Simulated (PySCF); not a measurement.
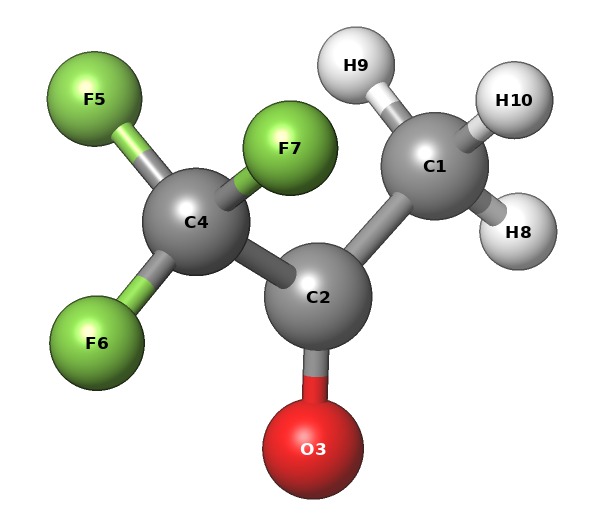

Computed geometry: PBE0-D3(BJ)/def2-SVP optimisation. No frequency run is at hand to confirm it as a minimum. Level of theory: delta-SCF UKS SCAN, pcX-2 on the ionised atom, pcseg-1 elsewhere, spin-free X2C (PySCF 2.14.0).

Give the core-electron binding energies (to vacuum) of C1 1s, C2 1s, O3 1s, C4 1s, F5 1s.

```
atom  level  binding energy (eV)
  C1     1s                291.9
  C2     1s                294.7
  O3     1s                539.0
  C4     1s                298.6
  F5     1s                694.5
```

Timing: the PySCF run behind this (10 atoms in its input) needed 28 s on one thread (processor not recorded).
